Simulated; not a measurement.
**C₃H₈OSi (SMILES C=C(C)[SiH2]O): density, localisation and related maps**

The calculation's input:

```
crystal:
  periodic: [false, false, false]
  atoms:
    - { symbol: C, position_ang: [-1.2668, 0.7732, 0.5309] }
    - { symbol: C, position_ang: [-0.4267, -0.0195, -0.0452] }
    - { symbol: C, position_ang: [-0.7556, -0.756, -1.3329] }
    - { symbol: Si, position_ang: [1.3331, -0.3311, 0.6945] }
    - { symbol: O, position_ang: [1.8912, 1.0508, 1.3116] }
    - { symbol: H, position_ang: [-2.291, 1.0046, 0.0702] }
    - { symbol: H, position_ang: [-1.0845, 1.3528, 1.4494] }
    - { symbol: H, position_ang: [-0.6385, -1.8242, -1.1708] }
    - { symbol: H, position_ang: [-1.7227, -0.5098, -1.6515] }
    - { symbol: H, position_ang: [-0.0107, -0.4838, -2.0845] }
    - { symbol: H, position_ang: [2.1639, -0.8267, -0.3381] }
    - { symbol: H, position_ang: [1.1686, -1.3481, 1.7867] }
    - { symbol: H, position_ang: [1.6601, 1.883, 0.7945] }
basis:
  gaussian:
    orbitals: def2-SVPD
hamiltonian:
  xc: r2scan0
output:
  orbitals: {}
```

Computed with SCF r2SCAN0, Gaussian basis.

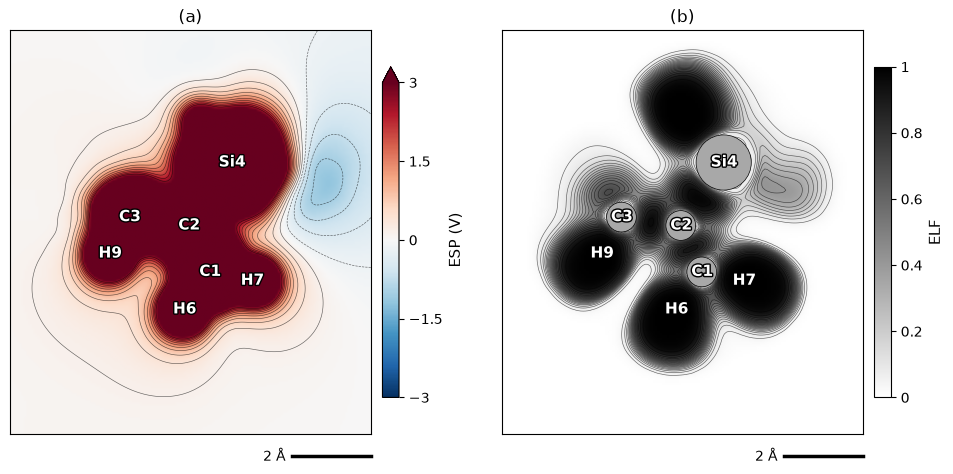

Figure 1. (a) molecular electrostatic potential; (b) electron localisation function on the plane of atoms C2, C1 and H6. Grey discs cover the atomic cores in the ELF map.

Question: What does the map show?

Answer:
- The plane passes through C, Si and H nuclei.
- C–C (1.29 Å): the ELF peaks at about 0.90 between the atoms: a multiple bond.
- C–Si (1.93 Å): the ELF peaks at about 1 between the atoms: a shared electron pair.
- C–H (1.05 Å): the ELF climbs to about 1 towards the hydrogen, as it does in any bond to H; an ordinary covalent bond to hydrogen.
- In this plane, outside the dense part of the molecule, the potential is most negative (−1.2 V) near O5, which lies off the plane.

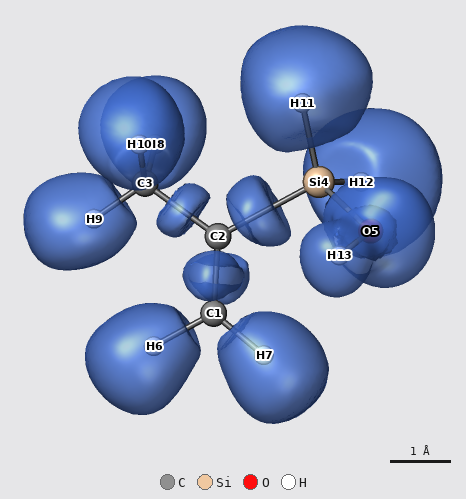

Figure 2. Isosurface of the ELF at 0.75 (blue), seen at a tilt. Core shells and regions of very low density are left out.

Question: Where are the electrons localised?

Answer: The ELF exceeds this value in two regions between bonded C–C atoms (shared pairs), one region between bonded C–Si atoms (shared pairs), seven regions around hydrogen nuclei and one joined region spread over several atoms (H, O), in which their bonds and any lone pairs are merged. Profiles from the grid: Si–O (1.61 Å): the ELF peaks at about 0.90 between the atoms (a shared but strongly polarised pair).

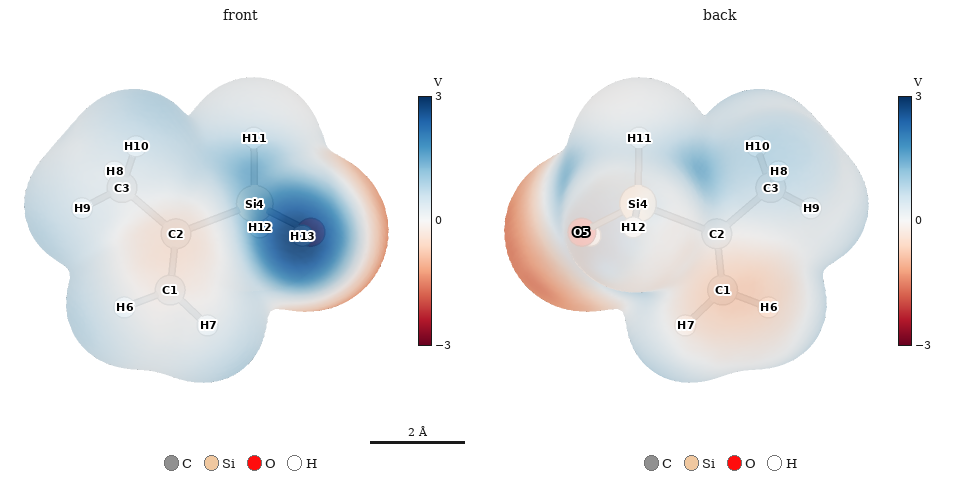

Figure 3. The electrostatic potential painted on the density surface at 0.002 e/bohr³, seen from the front and from behind; red is negative and blue positive.

Question: Describe the electrostatic potential map.

Answer: The most negative region (about −1.4 V) lies over O5, the most positive (about +2.7 V) over H13. O5 is a likely acceptor of a hydrogen bond.

Run time: the run behind this (13 atoms in its input) needed 5.8 s of wall time on one thread of Intel Xeon 6975P-C (Granite Rapids). The host was shared, so the time is rough. The program was a development build.
